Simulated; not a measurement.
**Collinear magnetic orders of 1 ML Ni on Rh(001), 1 substrate layers**

Does 1 ML Ni on Rh(001), 1 substrate layers prefer parallel or opposed moments?

Method: PBE; plane-wave spin-polarised DFT, collinear, PAW, self-consistent single point; PAW set soft_1.

**1. The structure**

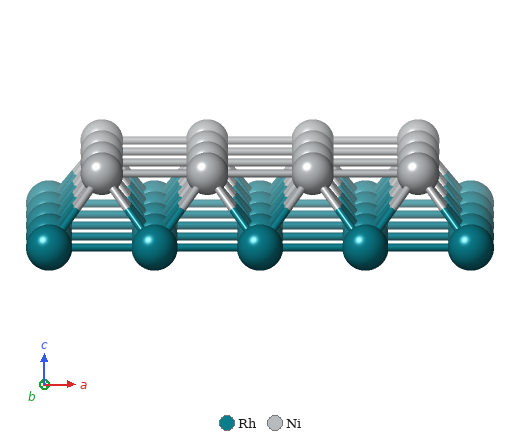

The starting structure, seen nearly edge on (rhodium blue, nickel light grey). 4×4×1 cells are drawn. Some periodic images of atoms are drawn too.

The cell holds 2 atoms: 1 Rh and 1 Ni. Cell: a = 2.684 Å, b = 2.684 Å, c = 15.751 Å, α = 90.0°, β = 90.0°, γ = 90.0°. pseudomorphic film on a typed substrate lattice, hard-sphere layer spacings, unrelaxed, 14 A of vacuum. Vacuum lies along c.

**2. Order 1, typed as ferro +**

The first start has every moment pointing the same way.

File input.yaml:

```yaml
crystal:
  lattice:
    - [2.683965, 0.0, 0.0]
    - [0.0, 2.683965, 0.0]
    - [0.0, 0.0, 15.750657]
  atoms:
    - { symbol: Rh, position: [0.0, 0.0, 0.444426] }
    - { symbol: Ni, position: [0.5, 0.5, 0.555574], spin: 1.0 }
magnetization:
  spin_polarized: true
kpoints:
  mp_grid: { grid: [14, 14, 1] }
hamiltonian:
  xc: pbe
  pseudopotentials: { kind: paw, paw: { folder: soft_1 } }
scf:
  occupations: { method: fermi_dirac, width: 0.05 }
  lower_state_search: "off"
checkpoint:
  write: ground.run
  compress: false
  write_wavefunctions: false
  write_every: 100000
```

The run is started by

```bash
$ dft run input.yaml --threads 4 --pin off --max-ram 8192MiB --backend cpu --events-out ev --progress --plain --runs-dir out
```

Numbers of over 12 decimals in the logs are rounded to 6 here.

Output:

```text
Engine: dft, aarch64-unknown-linux-gnu
Pseudopotentials: kind: paw
Pseudopotential: Rh, paw, valence charge 17, recommended cutoff 420 eV (normal), soft_1/Rh.paw
Pseudopotential: Ni, paw, valence charge 18, recommended cutoff 420 eV (normal), soft_1/Ni.paw
Functional definition: PBE
  parameter kappa = 0.804
  parameter beta = 0.066725
  exchange = pbe_x(kappa = kappa, mu = beta*pi^2/3)
  correlation = pbe_c(beta = beta)
Crystal: 2 atoms, lattice volume = 113.463 Å³
Basis set: ecut = 420 eV, 2217 PW (Γ)
Bands: 22, of which v1, the nominal top of the filled ones, is band 18 counted from 1 (17 counted from 0)
Symmetry: 8 space group operations
Space group: P4mm (ITA 99), of the structure as read, at distance tolerance 4.8e-5 Å
Magnetic group: BNS 99.163 (UNI 823), of the structure as read, at distance tolerance 4.8e-5 Å
k-points: 36 of 196
Non-local potential: Rh, projectors of the file, l = 0: 3, l = 1: 2, l = 2: 2, l = 3: 1
Non-local potential: Ni, projectors of the file, l = 0: 3, l = 1: 2, l = 2: 3, l = 3: 1
PAW form: soft (Blöchl's): semilocal exchange-correlation on the pseudo side does not see the compensation charge
PAW one-centre angular grid: Rh, 590 points (default); XC on 64 Gauss nodes
PAW one-centre angular grid: Ni, 590 points (default); XC on 64 Gauss nodes
Initial density: superposition of atomic densities (neutral atoms: chi_scale 0, normalization atom)
Starting moments: Σ|m| = 1 μB on 1 of 2 sites
Initial wavefunctions: pseudopotential atomic-orbital guess
Functional: x = pbe(κ = 0.804, μ = 0.219515), c = pbe(β = 0.066725)
SCF iter   1: F=—  HF=-12243.741532 eV  |F-HF|=—  |Δ(HF+E_count)|=         —  Δρ=1.14e-1 (↑4.54e-2 ↓1.14e-1)  dr2=4.16e1  dr2_m=1.55e0  M=0.181 μB ∫|m|=0.212 μB  β_m=0.30  ethr=3.10e-3  ⟨swp⟩=7.7  Hψ=8339  notcnv=0
preconditioner: auto → LDOS  [metal: Δε(μ)=0.033 eV  Ē_g=6.677 eV  σ=0.050 eV  W_gap=0.16  n_scr=10 (ndim 8)  ℏωp=15.2 eV  f_vac=0.651  D(μ)=4.22/eV (n_scr^D=32)]
spin=Collinear: LDOS preconditioning applied to the charge; magnetization (m = ρ↑ − ρ↓) channel mixes plain (no charge-response kernel on spin).
SCF iter   2: F=—  HF=-12241.614913 eV  |F-HF|=—  |Δ(HF+E_count)|=    2.13e0  Δρ=7.31e-2 (↑3.05e-2 ↓7.31e-2)  dr2=2.38e1  dr2_m=6.22e-1  M=0.276 μB ∫|m|=0.302 μB  β_m=0.30  ethr=3.10e-3  ⟨swp⟩=2.6  Hψ=3199  notcnv=0  defer=6
SCF iter   3: F=—  HF=-12240.584234 eV  |F-HF|=—  |Δ(HF+E_count)|=    1.03e0  Δρ=3.67e-2 (↑2.15e-2 ↓3.67e-2)  dr2=2.93e0  dr2_m=8.09e-2  M=0.791 μB ∫|m|=0.821 μB  β_m=1.00  ethr=3.10e-3  ⟨swp⟩=2.9  Hψ=3155  notcnv=0  defer=6
SCF iter   4: F=—  HF=-12240.861455 eV  |F-HF|=—  |Δ(HF+E_count)|=   2.77e-1  Δρ=6.14e-2 (↑2.05e-2 ↓6.14e-2)  dr2=1.07e1  dr2_m=4.86e-1  M=0.442 μB ∫|m|=0.493 μB  β_m=0.30  ethr=3.10e-3  ⟨swp⟩=2.6  Hψ=3108  notcnv=0  defer=2
SCF iter   5: F=—  HF=-12240.575592 eV  |F-HF|=—  |Δ(HF+E_count)|=   2.86e-1  Δρ=3.54e-2 (↑1.32e-2 ↓3.54e-2)  dr2=3.92e0  dr2_m=1.37e-1  M=0.548 μB ∫|m|=0.589 μB  β_m=0.30  ethr=3.10e-3  ⟨swp⟩=1.9  Hψ=1974  notcnv=0  defer=3
SCF iter   6: F=—  HF=-12240.483634 eV  |F-HF|=—  |Δ(HF+E_count)|=   9.20e-2  Δρ=4.85e-3 (↑2.67e-3 ↓4.85e-3)  dr2=2.73e-2  dr2_m=8.50e-3  M=0.728 μB ∫|m|=0.763 μB  β_m=1.00  ethr=3.10e-3  ⟨swp⟩=2.0  Hψ=2080  notcnv=0  defer=4
SCF iter   7: F=—  HF=-12240.506601 eV  |F-HF|=—  |Δ(HF+E_count)|=   2.30e-2  Δρ=2.66e-3 (↑2.66e-3 ↓2.54e-3)  dr2=1.58e-2  dr2_m=5.14e-3  M=0.827 μB ∫|m|=0.865 μB  β_m=1.00  ethr=7.80e-5  ⟨swp⟩=2.5  Hψ=2741  notcnv=0  defer=3
SCF iter   8: F=—  HF=-12240.518204 eV  |F-HF|=—  |Δ(HF+E_count)|=   1.16e-2  Δρ=6.07e-3 (↑2.69e-3 ↓6.07e-3)  dr2=4.59e-2  dr2_m=1.58e-2  M=0.958 μB ∫|m|=0.997 μB  β_m=1.00  ethr=4.50e-5  ⟨swp⟩=3.1  Hψ=2199  notcnv=0  defer=3
SCF iter   9: F=—  HF=-12240.517918 eV  |F-HF|=—  |Δ(HF+E_count)|=   2.86e-4  Δρ=2.04e-3 (↑1.92e-3 ↓2.04e-3)  dr2=5.58e-4  dr2_m=3.89e-3  M=1.043 μB ∫|m|=1.086 μB  β_m=1.00  ethr=4.50e-5  ⟨swp⟩=1.9  Hψ=1789  notcnv=0  defer=3
SCF iter  10: F=—  HF=-12240.522826 eV  |F-HF|=—  |Δ(HF+E_count)|=   4.91e-3  Δρ=2.67e-3 (↑2.67e-3 ↓2.33e-3)  dr2=5.08e-4  dr2_m=6.20e-3  M=1.141 μB ∫|m|=1.188 μB  β_m=1.00  ethr=1.59e-6  ⟨swp⟩=2.9  Hψ=2667  notcnv=0  defer=3
[...]
spin-set hold released at iteration 15 (site moments' squared step at or under half its running peak, from the soft ceiling on): the magnetisation degrees of freedom join the quasi-Newton model from the next iteration; the mixer history was flushed
[...]
SCF iter  19: F=—  HF=-12240.564519 eV  |F-HF|=—  |Δ(HF+E_count)|=   2.36e-3  Δρ=1.48e-3 (↑7.29e-4 ↓1.48e-3)  dr2=1.92e-3  dr2_m=1.08e-3  M=1.823 μB ∫|m|=1.937 μB  β_m=0.94  ethr=5.08e-7  ⟨swp⟩=3.5  Hψ=3713  notcnv=0  defer=3
SCF iter  20: F=—  HF=-12240.564727 eV  |F-HF|=—  |Δ(HF+E_count)|=   2.07e-4  Δρ=8.27e-4 (↑2.94e-4 ↓8.27e-4)  dr2=7.59e-4  dr2_m=2.54e-4  M=1.830 μB ∫|m|=1.943 μB  β_m=0.97  ethr=5.08e-7  ⟨swp⟩=2.1  Hψ=3141  notcnv=0  defer=3
SCF iter  21: F=—  HF=-12240.564764 eV  |F-HF|=—  |Δ(HF+E_count)|=   3.77e-5  Δρ=3.63e-4 (↑2.73e-4 ↓3.63e-4)  dr2=3.05e-4  dr2_m=5.63e-5  M=1.841 μB ∫|m|=1.954 μB  β_m=0.98  ethr=5.08e-7  ⟨swp⟩=2.5  Hψ=2707  notcnv=0  defer=3
SCF iter  22: F=—  HF=-12240.564864 eV  |F-HF|=—  |Δ(HF+E_count)|=   9.98e-5  Δρ=3.81e-4 (↑3.81e-4 ↓3.00e-4)  dr2=2.62e-4  dr2_m=6.04e-5  M=1.865 μB ∫|m|=1.982 μB  β_m=0.74  ethr=5.08e-7  ⟨swp⟩=2.2  Hψ=2660  notcnv=0  defer=3
SCF iter  23: F=—  HF=-12240.564802 eV  |F-HF|=—  |Δ(HF+E_count)|=   6.19e-5  Δρ=2.07e-4 (↑2.07e-4 ↓1.37e-4)  dr2=7.45e-6  dr2_m=2.95e-5  M=1.865 μB ∫|m|=1.981 μB  β_m=0.67  ethr=5.08e-7  ⟨swp⟩=2.5  Hψ=2596  notcnv=0  defer=3
SCF iter  24: F=—  HF=-12240.564820 eV  |F-HF|=—  |Δ(HF+E_count)|=   1.79e-5  Δρ=5.93e-5 (↑3.34e-5 ↓5.93e-5)  dr2=1.11e-6  dr2_m=2.09e-6  M=1.861 μB ∫|m|=1.976 μB  β_m=0.83  ethr=2.13e-8  ⟨swp⟩=2.8  Hψ=3005  notcnv=0  defer=3
SCF iter  25: F=—  HF=-12240.564821 eV  |F-HF|=—  |Δ(HF+E_count)|=   1.32e-6  Δρ=6.27e-5 (↑2.50e-5 ↓6.27e-5)  dr2=6.10e-6  dr2_m=5.97e-7  M=1.861 μB ∫|m|=1.976 μB  β_m=0.85  ethr=3.16e-9  ⟨swp⟩=2.0  Hψ=2846  notcnv=0  defer=3
SCF iter  26: F=—  HF=-12240.564821 eV  |F-HF|=—  |Δ(HF+E_count)|=   3.22e-8  Δρ=1.79e-5 (↑1.44e-5 ↓1.79e-5)  dr2=4.98e-7  dr2_m=1.27e-7  M=1.861 μB ∫|m|=1.976 μB  β_m=0.92  ethr=3.16e-9  ⟨swp⟩=2.1  Hψ=2174  notcnv=0  defer=3
SCF iter  27: F=—  HF=-12240.564822 eV  |F-HF|=—  |Δ(HF+E_count)|=   1.83e-7  Δρ=9.17e-6 (↑4.08e-6 ↓9.17e-6)  dr2=1.54e-7  dr2_m=8.87e-9  M=1.861 μB ∫|m|=1.977 μB  β_m=0.78  ethr=1.42e-9  ⟨swp⟩=2.4  Hψ=2715  notcnv=0  defer=3
SCF iter  28: F=-12240.564822 eV  HF=-12240.564822 eV  |F-HF|=4.20e-9  |Δ(HF+E_count)|=   6.74e-9  Δρ=1.55e-6 (↑1.24e-6 ↓1.55e-6)  dr2=5.86e-9  dr2_m=4.60e-10  M=1.861 μB ∫|m|=1.977 μB  ethr=2.86e-10  ⟨swp⟩=2.2  Hψ=3151  notcnv=0
SCF 1 converged in 28 iterations: F = -12240.564822 eV  dr2 = 5.86e-9
  greatest PAW one-centre occupation: 1.001 electrons in one spin orbital (limit 2), on the Ni atom at site 1 (counted from 0), in its partial waves of l = 1
SCF converged after 28 iterations
Magnetization: 1.8611 μB (18.4306 up, 16.5694 down)
Absolute magnetization: 1.9774 μB (∫|ρ↑−ρ↓|, with the PAW one-centre terms)
Spin contamination: 0.0198 ħ² per cell (⟨S²⟩ above its minimum at these occupations)
Per-site moments (μB) at R_I (Å): [(0.924555, 1.065067), (0.909287, 1.065067)]
Free energy (F): -12240.564822 eV
Harris-Foulkes:  -12240.564822 eV  (|F-HF|=4.20e-9)
Internal energy: -12240.533317 eV  (E = F + TS)
E sigma→0 (E₀):  -12240.549069 eV
Entropy (-TS):   -0.031505 eV (-15.752 meV/atom)
Fermi energy:    0.714931 eV
--- Per-component energies (eV) ---
  E_band       = -1029.607043
  E_kinetic    = 870.400538
  E_local      = -30059.026047  (includes V_loc(G=0)·N_el)
  E_nonlocal   = 186.317651
  E_hartree    = 14629.521091
  E_xc         = -309.750349
  E_vxc        = -392.054765  (∫ρ·V_xc dr)
  E_paw        = -5263.881312  (= ΣΔE_a)
  E_vpaw       = -894.295026  (= ΣTr[D̂ρ^β])
  E_aug_tail   = 0.000832  (compensation charges beyond the density's cutoff)
  E_ewald      = 7705.884279
  E_smearing   = -0.031505  (= −TS)
  E_closure    = -0.000000  (closes the sum)
  Σ components = -12240.564822   (vs F -12240.564822, Δ=0.00e0)
```

Elapsed: 14 s, on 4 threads of Arm Neoverse V1, shared host; peak memory 0.49 GiB.

Reading the cycles: dr2 is the Hartree energy of the density residual (eV), the measure of convergence; HF is the Harris–Foulkes estimate of the energy, which meets the free energy F at convergence.

Site moment by atom:

```tsv
atom	site moment (μB)
Rh1	0.925
Ni2	0.909
```

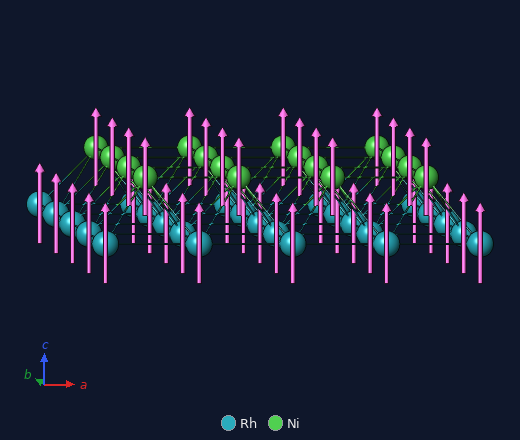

Site moment as arrows, the longest 0.925 μB. Up and down stand for the sign. Arrows give size and sign along the axis of quantisation, drawn up and down the page. 4×4×1 cells are drawn. Some periodic images of atoms are drawn too.

The run ends ferromagnetic, with moments up to 0.925 μB.

**3. Start 2: antiferro q=(1/2,1/2,0) +−**

Wavevectors q are in fractions of the reciprocal vectors of the first cell as typed.

Now an order with opposed moments, at the same cutoff and smearing.

The cell is doubled to 4 atoms to hold this order.

input.yaml, the sections that differ from step 2:

```yaml
crystal:
  lattice:
    - [5.36793, 0.0, 0.0]
    - [2.683965, 2.683965, 0.0]
    - [0.0, 0.0, 15.750657]
  atoms:
    - { symbol: Rh, position: [0.0, 0.0, 0.444426] }
    - { symbol: Rh, position: [0.5, 0.0, 0.444426] }
    - { symbol: Ni, position: [0.0, 0.5, 0.555574], spin: 1.0 }
    - { symbol: Ni, position: [0.5, 0.5, 0.555574], spin: -1.0 }
kpoints:
  mp_grid: { grid: [7, 14, 1] }
# magnetization, hamiltonian, scf, checkpoint: as in step 2
```

Output:

```text
[...]
Crystal: 4 atoms, lattice volume = 226.925 Å³
Basis set: ecut = 420 eV, 4405 PW (Γ)
Bands: 44, of which v1, the nominal top of the filled ones, is band 35 counted from 1 (34 counted from 0)
[... 1 set-up line left out ...]
[...]
k-points: 20 of 98
[...]
Starting moments: Σ|m| = 2 μB on 2 of 4 sites
Starting magnetic order: antiferromagnet; a translation exchanges its spin sublattices: spin-degenerate at every k-point
[...]
SCF iter   1: F=—  HF=-24487.501857 eV  |F-HF|=—  |Δ(HF+E_count)|=         —  Δρ=8.62e-2 (↑8.62e-2 ↓8.62e-2)  dr2=8.22e1  dr2_m=3.09e0  M=0.000 μB ∫|m|=0.267 μB  β_m=0.30  ethr=3.10e-3  ⟨swp⟩=9.1  Hψ=4185  notcnv=0  defer=6
[...]
SCF iter  11: F=—  HF=-24481.007881 eV  |F-HF|=—  |Δ(HF+E_count)|=   2.32e-3  Δρ=5.94e-4 (↑5.94e-4 ↓5.94e-4)  dr2=4.42e-3  dr2_m=1.52e-4  M=0.000 μB ∫|m|=0.816 μB  β_m=0.30  ethr=4.48e-6  ⟨swp⟩=2.2  Hψ=938  notcnv=0  defer=33
[...]
spin-set hold released at iteration 11 (site moments contracting): the magnetisation degrees of freedom join the quasi-Newton model from the next iteration; the mixer history was flushed
SCF iter  12: F=—  HF=-24481.008106 eV  |F-HF|=—  |Δ(HF+E_count)|=   2.25e-4  Δρ=4.26e-4 (↑4.26e-4 ↓4.26e-4)  dr2=2.61e-3  dr2_m=6.74e-5  M=0.000 μB ∫|m|=0.818 μB  β_m=0.65  ethr=4.48e-6  ⟨swp⟩=1.5  Hψ=867  notcnv=0  defer=33
[...]
SCF iter  27: F=-24481.008818 eV  HF=-24481.008818 eV  |F-HF|=5.17e-10  |Δ(HF+E_count)|=   2.45e-9  Δρ=2.54e-7 (↑2.54e-7 ↓2.54e-7)  dr2=6.76e-10  dr2_m=5.24e-11  M=0.000 μB ∫|m|=1.040 μB  ethr=2.22e-11  ⟨swp⟩=1.0  Hψ=2213  notcnv=0
SCF 1 converged in 27 iterations: F = -24481.008818 eV  dr2 = 6.76e-10
[...]
SCF converged after 27 iterations
an eigenvalue changed by more than its tolerance at an iteration that met the thresholds in force, so the SCF went on 1 time: the last check found none over its tolerance
Magnetization: 0.0000 μB (35.0000 up, 35.0000 down)
Absolute magnetization: 1.0609 μB (∫|ρ↑−ρ↓|, with the PAW one-centre terms)
[...]
Per-site moments (μB) at R_I (Å): [(2.1895404639829638e-17, 1.065067), (-2.27605693861111e-17, 1.065067), (0.413476, 1.065067), (-0.413476, 1.065067)]
Free energy (F): -24481.008818 eV
[...]
Internal energy: -24480.917967 eV  (E = F + TS)
E sigma→0 (E₀):  -24480.963392 eV
Entropy (-TS):   -0.090851 eV (-22.713 meV/atom)
Fermi energy:    0.577591 eV
[...]
```

Run time: 18 s. Hardware: 4 threads; peak memory 0.64 GiB.

Site moment by atom:

```tsv
atom	site moment (μB)
Rh1	0.000
Rh2	0.000
Ni3	0.413
Ni4	-0.413
```

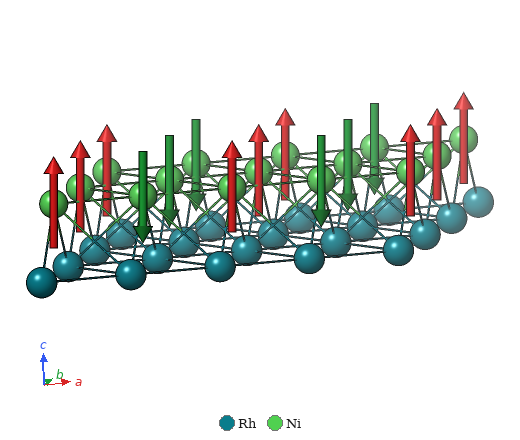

Site moment as arrows, the longest 0.413 μB. Up and down stand for the sign. Arrows give size and sign along the axis of quantisation, drawn up and down the page. The two directions have two colours. 2×3×1 cells are drawn. Some periodic images of atoms are drawn too.

The run ends antiferromagnetic, with moments up to 0.413 μB, 30.2 meV an atom above the first run in free energy.

**4. Start 3: antiferro q=(0,1/2,0) +−**

A self-consistent run from these starting moments shows which magnetic state they lead to.

This order needs a doubled cell of 4 atoms.

This run holds the same structure in another cell (a 5.368 → 2.684 Å, b 3.796 → 5.368 Å, γ 45.0 → 90.0°).

input.yaml, the sections that differ from step 3:

```yaml
crystal:
  lattice:
    - [2.683965, 0.0, 0.0]
    - [0.0, 5.36793, 0.0]
    - [0.0, 0.0, 15.750657]
  atoms:
    - { symbol: Rh, position: [0.0, 0.0, 0.444426] }
    - { symbol: Rh, position: [0.0, 0.5, 0.444426] }
    - { symbol: Ni, position: [0.5, 0.25, 0.555574], spin: 1.0 }
    - { symbol: Ni, position: [0.5, 0.75, 0.555574], spin: -1.0 }
kpoints:
  mp_grid: { grid: [14, 7, 1] }
# magnetization, hamiltonian, scf, checkpoint: as in step 3
```

Output:

```text
[...]
Crystal: 4 atoms, lattice volume = 226.925 Å³
Basis set: ecut = 420 eV, 4425 PW (Γ)
Bands: 44, of which v1, the nominal top of the filled ones, is band 35 counted from 1 (34 counted from 0)
Symmetry: 4 space group operations
[...]
k-points: 32 of 98
[...]
Starting moments: Σ|m| = 2 μB on 2 of 4 sites
[...]
Absolute magnetization: 0.9662 μB (∫|ρ↑−ρ↓|, with the PAW one-centre terms)
[...]
Per-site moments (μB) at R_I (Å): [(-4.104933420631153e-18, 1.065067), (-2.5453909165253162e-17, 1.065067), (0.371505, 1.065067), (-0.371505, 1.065067)]
Free energy (F): -24481.008576 eV
[...]
Internal energy: -24480.917908 eV  (E = F + TS)
E sigma→0 (E₀):  -24480.963242 eV
Entropy (-TS):   -0.090668 eV (-22.667 meV/atom)
Fermi energy:    0.576748 eV
[...]
[key lines of the parts left out:]
SCF converged after 25 iterations
Magnetization: 0.0000 μB (35.0000 up, 35.0000 down)
```

It took 20 s on 4 threads; peak memory 0.72 GiB.

Site moment by atom:

```tsv
atom	site moment (μB)
Rh1	0.000
Rh2	0.000
Ni3	0.372
Ni4	-0.372
```

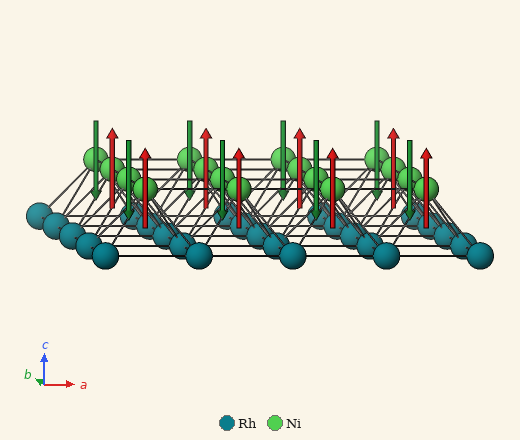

Site moment as arrows, the longest 0.372 μB. Up and down stand for the sign. Arrows give size and sign along the axis of quantisation, drawn up and down the page. The two directions have two colours. 4×2×1 cells are drawn. Some periodic images of atoms are drawn too.

The run ends antiferromagnetic, with moments up to 0.372 μB, 30.3 meV an atom above the first run in free energy.

**5. Energies of the orders**

Lowest of the starts tried; no proof of the ground state. Ranking, by row:

```tsv
typed order	final state	order kept	energy over the lowest (meV an atom)	energy (meV a magnetic atom)	largest moment (μB)	net moment (μB a cell)	atoms
ferro +	ferromagnetic	yes	0	0	0.925	1.861	2
antiferro q=(1/2,1/2,0) +-	antiferromagnetic	yes	30.21	60.41	0.413	0	4
antiferro q=(0,1/2,0) +-	antiferromagnetic	yes	30.27	60.53	0.372	0	4
```

**6. What came out**

| Item | Value |
| --- | --- |
| lowest state found | ferromagnetic (typed ferro +) |
| largest site moment in that state | 0.925 μB |
| net moment a cell in that state | 1.86 μB |
| next state | antiferromagnetic, 60.4 meV a magnetic atom higher |

**Reading.** Of the runs that finished, the ferromagnetic state from the start «ferro +» lies lowest, with moments up to 0.925 μB, 60 meV a magnetic atom below the next, an antiferromagnetic state. The moment on Ni2 and its copies runs from 0.37 to 0.909 μB over the orders, so it hangs on the order, and a model of rigid spins is rough.

**Limits.** Only free energies at a smearing of 0.05 eV are compared; with states at the Fermi level the differences shift at zero width. Only the starts of this study were tried; further patterns, canted and longer-period orders are not in the ranking. The self-consistent state leaves out spin–orbit coupling, though moments sit on 4d or 5d atoms. The program's own search for lower states was off in the run that this rests on.

[Logs and program files are shortened in this print: banners, set-up blocks, solver, clock and traceback lines can be left out without a mark of their own.]

[Logs are printed without paths, hosts, clocks, repeated set-up lines and the standing remarks that a program may print on its own settings, such as how far it seeks lower states.]

[Hosts, paths, dates, database ids (printed as entryN), source tags and the programs' standing remarks are cut or masked in the printed files.]

[Where a cell is said to come from a database of computed structures, the database is the Materials Project.]
